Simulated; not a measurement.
## Electronic structure of C4H10O (SMILES CC(C)(C)O) in real space

Input

```
crystal:
  periodic: [false, false, false]
  atoms:
    - {symbol: C, position_ang: [-1.254383, 0.485464, 0.515845]}
    - {symbol: C, position_ang: [0.134154, 0.198266, -0.039333]}
    - {symbol: C, position_ang: [1.035779, -0.375183, 1.037960]}
    - {symbol: C, position_ang: [0.052221, -0.744503, -1.232352]}
    - {symbol: O, position_ang: [0.755618, 1.419980, -0.434421]}
    - {symbol: H, position_ang: [-1.189118, 1.187557, 1.349414]}
    - {symbol: H, position_ang: [-1.895675, 0.925359, -0.254466]}
    - {symbol: H, position_ang: [-1.737848, -0.429150, 0.867774]}
    - {symbol: H, position_ang: [1.114268, 0.322190, 1.874217]}
    - {symbol: H, position_ang: [2.037635, -0.545887, 0.639256]}
    - {symbol: H, position_ang: [0.641009, -1.323089, 1.409051]}
    - {symbol: H, position_ang: [-0.380750, -1.706825, -0.948469]}
    - {symbol: H, position_ang: [1.048330, -0.918840, -1.643932]}
    - {symbol: H, position_ang: [-0.575295, -0.317094, -2.020813]}
    - {symbol: H, position_ang: [0.214055, 1.821755, -1.119722]}
basis:
  gaussian: {orbitals: def2-TZVPP}
hamiltonian: {xc: pbe0, dispersion: d4}
output: {orbitals: {seedname: orbitals}}
```

Command:

```sh
dft run in.yaml --threads 4 --pin off --events-out ev --progress --plain --max-ram 10444MiB
```

Geometry: PBE0-D4/def2-TZVP.

Level of theory: RKS PBE0-D4/def2-TZVPP.

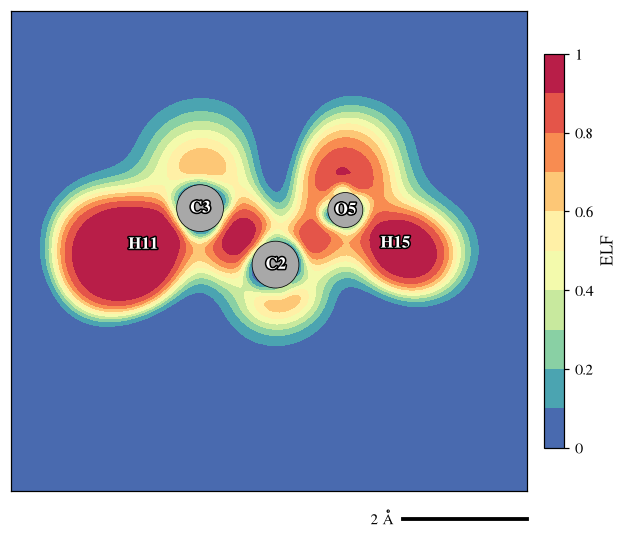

Figure 1. Electron localisation function on the plane of atoms C2, O5 and H15. Grey discs cover the atomic cores.

Interpret the plot.

The plane passes through C, O and H nuclei. C–O (1.43 Å): the ELF peaks at about 0.85 between the atoms: a polar covalent bond. C–C (1.52 Å): the ELF peaks at about 0.95 between the atoms; a covalent bond. O–H (0.96 Å): the ELF climbs to about 1 towards the hydrogen, as it does in any bond to H (a covalent bond by its length). C–H (1.09 Å): the ELF climbs to about 1 towards the hydrogen (a covalent bond by its length). The ELF also peaks beside O5, away from the bonds: lone-pair regions.

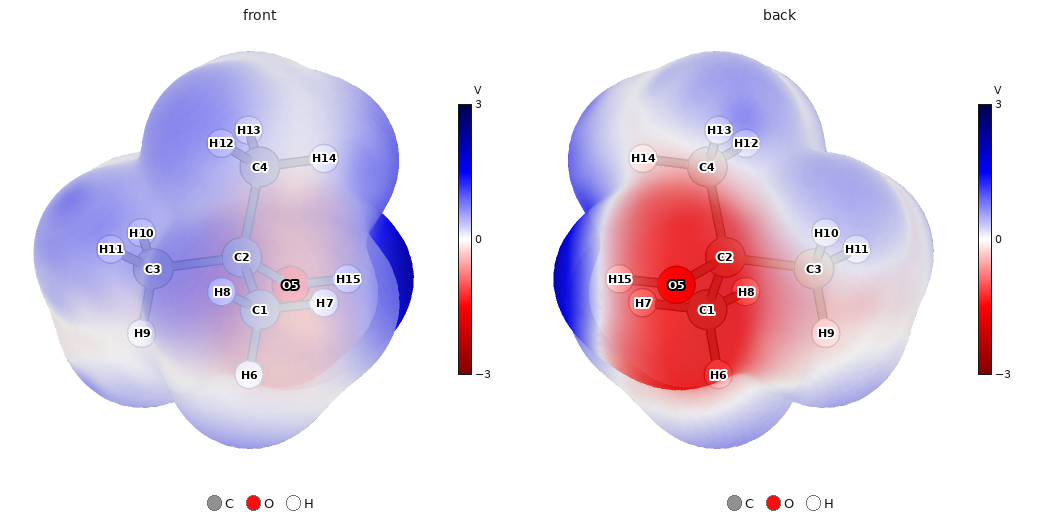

Figure 2. The molecular electrostatic potential painted on the density surface at 0.002 e/bohr³, seen from the front and from behind; red is negative and blue positive.

Where is the surface potential most negative and most positive?

The most negative region (about −1.7 V) lies over O5, the most positive (about +2.1 V) over H15. O5 is a likely acceptor of a hydrogen bond.

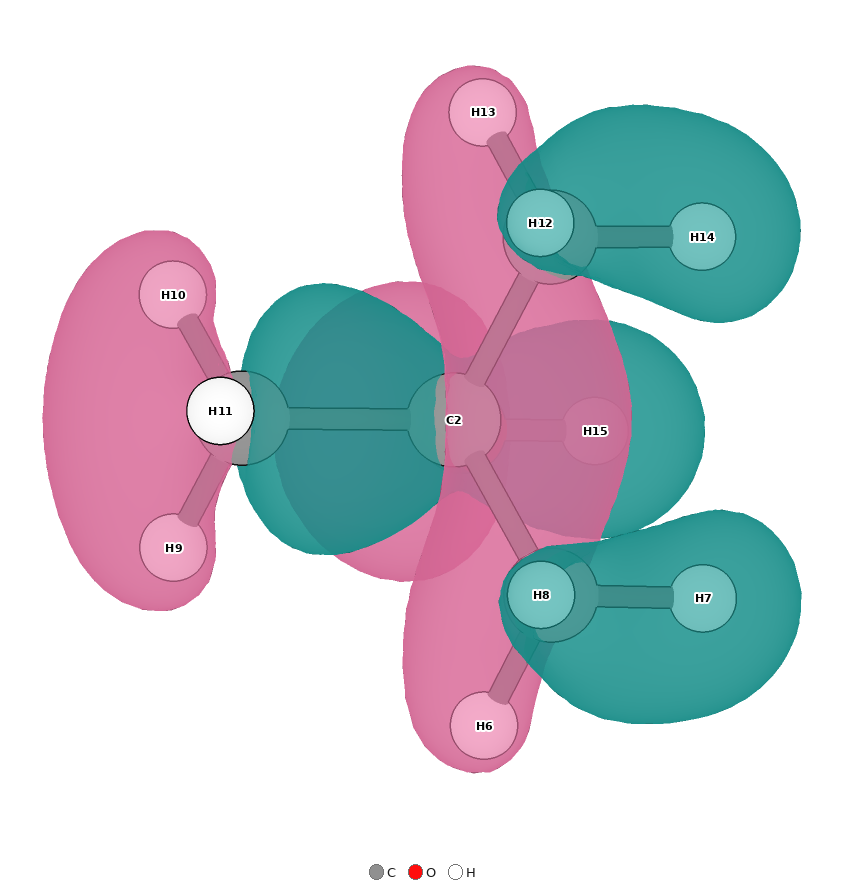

Figure 3. The HOMO−1 at ±0.08 Å⁻³ᐟ² (teal and pink are the two phases), seen across its widest extent.

Describe this orbital and give its energy.

Its weight (Hirshfeld) is mainly on O5 (about 25 %), C2 (about 20 %), C3 (about 15 %), C1 (about 10 %) and C4 (about 10 %). Its energy is −9.01 eV.

Run time: a run of the PBE0-D4/def2-TZVPP single point behind this (15 atoms in its input) took 6 s of wall time on 4 threads of Arm Neoverse V1. The host was shared, and the program was a development build.
